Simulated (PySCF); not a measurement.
# MoS2: relaxation and vibrations of the singlet

Where does singlet MoS2 go from a linear start, is the end point a minimum, and what are its modes, charges and moments?

Program: PySCF 2.14.0. Level of theory: PBE0, basis Mo def2-TZVP with ECP28, S def2-TZVP, scalar-relativistic core potentials, no spin–orbit coupling, density fitting. These are calculated values, not measurements.

## Step 1: Starting geometry

3 atoms, charge 0, spin multiplicity 1.

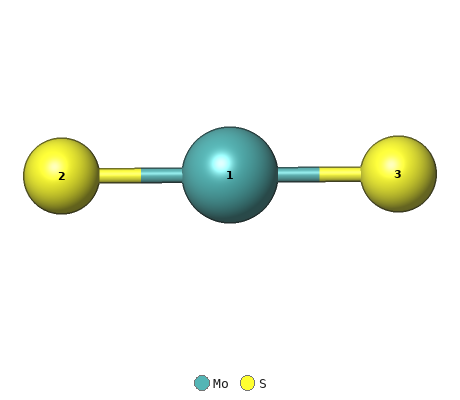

Start geometry, drawn with molybdenum teal, sulfur yellow; atoms are numbered from 1 in the order of the file.

Coordinates in bohr (charge 0 multiplicity 1):
```
Mo    0.0000    0.0000    0.0000
S     0.0000    0.0000    4.0629
S     0.0000    0.0000   -4.0629
```

## Step 2: Linear start, singlet: relaxation

The steps below are one call of a driver around PySCF. For each, scf.py gives the equivalent set-up of the SCF; relaxations use the driver's own optimiser. Before each start the driver seeks the lowest SCF state from one or more starting densities and follows internal instabilities, so scf.py alone need not reach the same state.

The program finds D∞h symmetry in the start, which this walk keeps. Threshold on the gradient: 0.0003 Eh/bohr, with a further test on the energy change.

Input file scf.py:

```python
from pyscf import gto, scf, dft
mol = gto.M(atom='''
Mo     0.000000     0.000000     0.000000
S      0.000000     0.000000     2.150000
S      0.000000     0.000000    -2.150000''',
    basis={'Mo': 'def2-TZVP', 'S': 'def2-TZVP'},
    ecp={'Mo': 'def2-TZVP'},
    charge=0, spin=0)
mf = dft.RKS(mol, xc='PBE0')
mf.grids.atom_grid = (50, 194)
aux = {'Mo': 'def2-universal-JKFIT', 'S': 'def2-universal-JKFIT'}
mf = mf.density_fit(auxbasis=aux)
mf.kernel()
```

Steps of the walk:

```
step  energy (Eh)  change (kJ/mol)  largest symmetric gradient (Eh/bohr)
   0  -864.274956             0.00                               0.00551
   1  -864.275052            -0.25                               0.00070
   2  -864.275054            -0.26                               0.00001
```

The walk took 3.7 s on 4 threads, shared host.

Geometry (Å) and forces (eV/Å) at some steps:

```
step 0
Mo   0.000   0.000   0.000   0.000   0.000   0.000
S    0.000   0.000   2.150   0.000   0.000   0.283
S    0.000   0.000  -2.150   0.000   0.000  -0.283
step 1
Mo   0.000   0.000   0.000   0.000   0.000   0.000
S    0.000   0.000   2.161   0.000   0.000  -0.036
S    0.000   0.000  -2.161   0.000   0.000   0.036
step 2
Mo   0.000   0.000   0.000   0.000   0.000   0.000
S    0.000   0.000   2.160   0.000   0.000  -0.001
S    0.000   0.000  -2.160   0.000   0.000   0.001
```

After 2 steps and 0.3 kJ/mol it ends at D∞h: Mo–S 2.160 Å (×2); S–Mo–S 180.0°.

## Step 3: Frequencies

The point is checked on the finer grid, and tightened if its gradient asks for it. The Hessian and the dipole derivatives come from central differences of analytic gradients, with steps of 0.01 bohr.

Changes to scf.py since step 2:

```diff
@@ -4,2 +4,2 @@
-S      0.000000     0.000000     2.150000
-S      0.000000     0.000000    -2.150000''',
+S      0.000000     0.000000     2.159552
+S     -0.000000     0.000000    -2.159552''',
@@ -10 +10 @@
-mf.grids.atom_grid = (50, 194)
+mf.grids.atom_grid = (75, 302)
```

The driver hands on the density of the step before, so the log starts near convergence.

SCF at the final geometry:

```text
init E= -864.275096161267
  HOMO = -0.269047340658814  LUMO = -0.164136946840151  gap/eV = 2.85476
cycle= 1 E= -864.27509616113  delta_E= 1.37e-10  |g|= 2.39e-05  |ddm|= 1.74e-05
  HOMO = -0.269047318532366  LUMO = -0.164142787975421  gap/eV = 2.85460
cycle= 2 E= -864.27509615946  delta_E= 1.67e-09  |g|= 8.3e-05  |ddm|= 6.05e-05
  HOMO = -0.269047463944595  LUMO = -0.164138327770858  gap/eV = 2.85472
cycle= 3 E= -864.27509616128  delta_E= -1.82e-09  |g|= 3.55e-07  |ddm|= 4.69e-05
  HOMO = -0.269047408436218  LUMO = -0.164138289425217  gap/eV = 2.85472
cycle= 4 E= -864.275096161281  delta_E= -7.96e-13  |g|= 1.01e-08  |ddm|= 3.27e-07
  HOMO = -0.269047410870581  LUMO = -0.164138289506708  gap/eV = 2.85472
Extra cycle  E= -864.275096161282  delta_E= -5.68e-13  |g|= 1.37e-08  |ddm|= 3e-08
converged SCF energy = -864.275096161282
```

The whole step took 10 s.

Geometry: D∞h; Mo–S 2.160 Å (×2); S–Mo–S 180.0°.

Modes, for the most abundant isotopes:

| symmetry | ω (cm⁻¹) | IR (km/mol) | type |
| --- | --- | --- | --- |
| πu | 156i | 77.6 | bend |
| σg+ | 498 | 0.0 | stretch |
| σu+ | 550 | 285 | stretch |

2 modes are imaginary, the largest at 156i cm⁻¹: a saddle point, not a minimum.

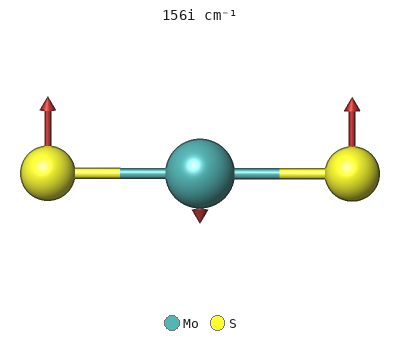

The imaginary mode, as arrows.

Properties at this point:

- Dipole moment: 0.00 D
- Highest occupied level: -7.32 eV
- Lowest empty level: -4.47 eV
- Rotational constants: 0.05653 cm⁻¹
- Zero-point energy (real modes): 6.3 kJ/mol
- Principal polarisabilities: 55.5, 55.5, 157.8 bohr³
- Atomisation energy without zero-point energy: 586 kJ/mol
- Principal traceless quadrupole moments about the centre of mass: -14.98, 7.49, 7.49 D Å

Populations by atom (charges in e):

| atom | Mulliken | Löwdin | polar tensor | Mayer order to Mo1 |
| --- | --- | --- | --- | --- |
| Mo1 | 0.92 | -0.02 | 1.95 | – |
| S2,3 | -0.46 | 0.01 | -0.97 | 1.93 |

Mulliken populations on Mo1 (outside its core potential): s 2.14, p 6.40, d 4.52, f 0.02.

## Step 4: Downhill along the imaginary mode

The atoms are moved a little along the softest imaginary mode and relaxed again.

The program finds C2v symmetry in the start, which this walk keeps. Threshold on the gradient: 0.0003 Eh/bohr, with a further test on the energy change.

Changes to scf.py since step 3:

```diff
@@ -3,3 +3,3 @@
-Mo     0.000000     0.000000     0.000000
-S      0.000000     0.000000     2.159552
-S     -0.000000     0.000000    -2.159552''',
+Mo    -0.078375     0.000000     0.000000
+S      0.120000     0.000000     2.159552
+S      0.120000    -0.000000    -2.159552''',
@@ -10 +10 @@
-mf.grids.atom_grid = (75, 302)
+mf.grids.atom_grid = (50, 194)
```

Energy and gradient, step by step:

```
step  energy (Eh)  change (kJ/mol)  largest symmetric gradient (Eh/bohr)
   0  -864.277355             0.00                               0.01087
   1  -864.280250            -7.60                               0.01670
   2  -864.285181           -20.55                               0.01854
   3  -864.292000           -38.45                               0.01777
   4  -864.299165           -57.26                               0.02245
   5  -864.315106           -99.12                               0.03569
   6  -864.323720          -121.73                               0.01216
   7  -864.324743          -124.42                               0.00346
   8  -864.324796          -124.56                               0.00132
   9  -864.324811          -124.60                               0.00044
  10  -864.324811          -124.60                               0.00001
```

The walk took 16 s.

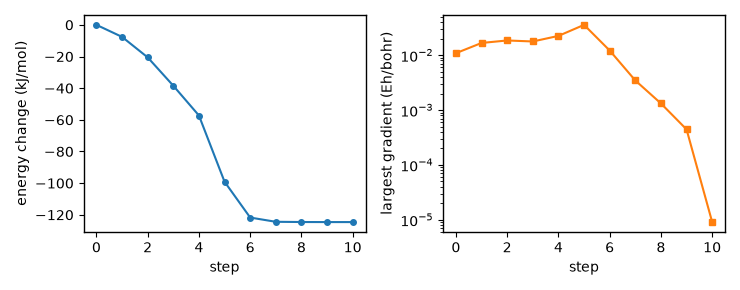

Energy and largest gradient along the walk.

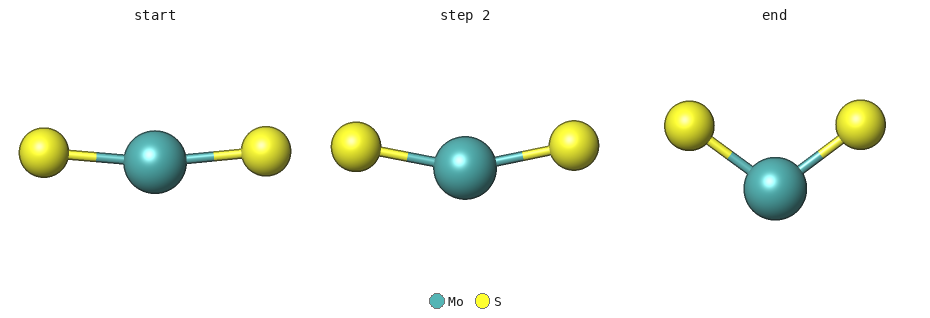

Start and end of the relaxation, with a step between.

It settles in C2v symmetry, 124.6 kJ/mol below the start, after 10 steps: Mo–S 2.073 Å (×2); S–Mo–S 106.9°.

## Step 5: Is it a minimum? Harmonic modes

As before: finer grid, then central differences.

Changes to scf.py since step 4:

```diff
@@ -3,3 +3,3 @@
-Mo    -0.078375     0.000000     0.000000
-S      0.120000     0.000000     2.159552
-S      0.120000    -0.000000    -2.159552''',
+Mo    -0.485728    -0.000000    -0.000000
+S      0.745691     0.000000     1.667330
+S      0.745691    -0.000000    -1.667330''',
@@ -10 +10 @@
-mf.grids.atom_grid = (50, 194)
+mf.grids.atom_grid = (75, 302)
```

SCF at the final geometry:

```text
init E= -864.324894848706
  HOMO = -0.210323945455131  LUMO = -0.127663578197764  gap/eV = 2.24930
cycle= 1 E= -864.324894848706  delta_E= 1.14e-13  |g|= 6.2e-07  |ddm|= 1.04e-06
  HOMO = -0.210324023191771  LUMO = -0.127663621622661  gap/eV = 2.24930
Extra cycle  E= -864.324894848705  delta_E= 7.96e-13  |g|= 8.95e-07  |ddm|= 1.12e-06
converged SCF energy = -864.324894848705
```

The whole step took 17 s.

Geometry: C2v; Mo–S 2.073 Å (×2); S–Mo–S 107.1°.

Modes, for the most abundant isotopes:

```
symmetry  ω (cm⁻¹)  IR (km/mol)  μ (u)     type
      a1       192          2.7  36.26     bend
      b2       581          114  39.97  stretch
      a1       583         22.4  37.52  stretch
```

No imaginary mode, so this is a minimum.

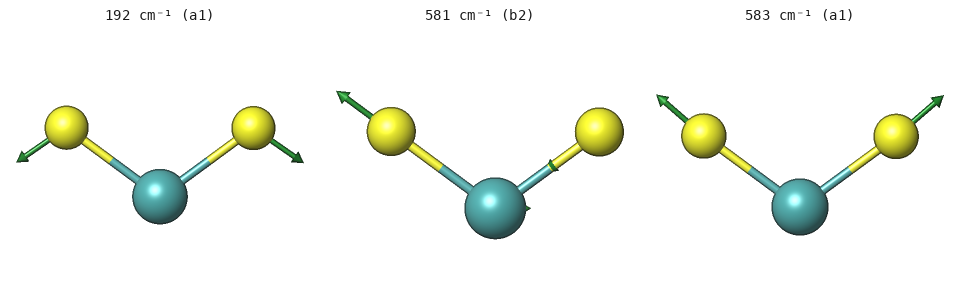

Displacements of 3 of the modes, as arrows (one member where a mode is degenerate).

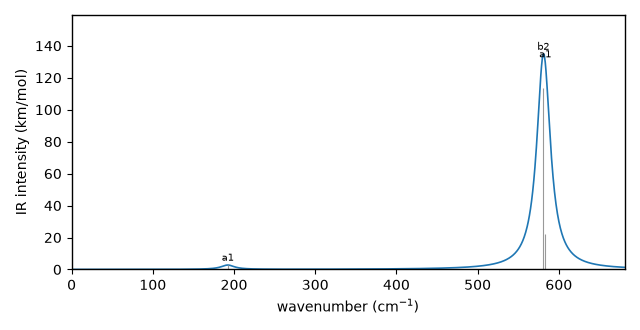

The harmonic infrared spectrum (widths in cm⁻¹). Lines are broadened to a width of 20 cm⁻¹ (Lorentzian).

Properties at this point:

```yaml
Dipole_moment: 4.22 D
Highest_occupied_level: -5.72 eV
Lowest_empty_level: -3.47 eV
Rotational_constants: 0.2874, 0.09483, 0.0713 cm⁻¹
Zero-point_energy: 8.1 kJ/mol
Principal_polarisabilities: 75.9, 85.1, 116.2 bohr³
Atomisation_energy_without_zero-point_energy: 717 kJ/mol
Principal_traceless_quadrupole_moments_about_the_centre_of_mass: -4.62, -4.16, 8.78 D Å
Entropy_at_298.15_K_and_1_bar: 289.5 J/(mol K)
Heat_capacity_Cp_at_298.15_K: 50.0 J/(mol K)
Enthalpy_at_298.15_K_above_0_K: 12.31 kJ/mol
Rotational_symmetry_number: 2
```

Populations by atom (charges in e):

```tsv
atom	Mulliken	Löwdin	polar tensor	Mayer order to Mo1
Mo1	0.76	-0.30	1.07	–
S2,3	-0.38	0.15	-0.54	2.24
```

Outer orbital energies (eV). occupied: -18.65, -9.75, -9.64, -8.97, -8.57, -8.32, -7.22, -5.72; empty: -3.47, -3.25, -2.42, -1.86.

Mulliken populations on Mo1 (outside its core potential): s 2.52, p 6.13, d 4.58, f 0.02.

## Step 6: Stability of the closed shell

At the lowest minimum the closed shell is tested against spin polarisation, on the (50, 194) grid. It is unstable: an open-shell solution lies lower. That solution was not followed to a minimum here.

## Step 7: All stationary points

| spin | group | bonds | imaginary modes (cm⁻¹) | ΔE (kJ/mol) | with zero-point energy |
| --- | --- | --- | --- | --- | --- |
| singlet | C2v | Mo–S 2.073 Å (×2) | none | 0.0 | 0.0 |
| singlet | D∞h | Mo–S 2.160 Å (×2) | 156i, 156i | 130.7 | – |

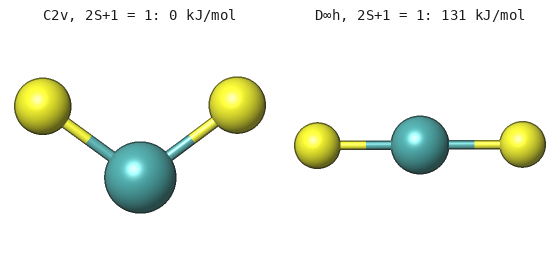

The points, lowest first (molybdenum teal, sulfur yellow).

## Step 8: What came out

```
                            quantity                                                            value
                             minimum  singlet, C2v (closed shell, unstable towards spin polarisation)
                            geometry                                 Mo–S 2.073 Å (×2); S–Mo–S 107.1°
                  wavenumbers (cm⁻¹)                                     192 (a1), 581 (b2), 583 (a1)
                       dipole moment                                                           4.22 D
highest occupied, lowest empty level                                                  -5.72, -3.47 eV
          polar-tensor charge of Mo1                                                          +1.07 e
                   zero-point energy                                                       8.1 kJ/mol
```

What this shows: From D∞h at the start the molecule goes to a C2v minimum, after a first stop at a second-order saddle point 130.7 kJ/mol higher, from which it was pushed off along an imaginary mode. The strongest infrared band lies at 581 cm⁻¹ (b2, stretch). Only this shape and spin were tried, so other structures or states may lie lower. A stability analysis at the minimum finds the closed shell unstable towards spin polarisation: an open-shell solution lies lower, and these values are not those of the lowest state.

The search up to here took 54 s on 4 threads, shared host.
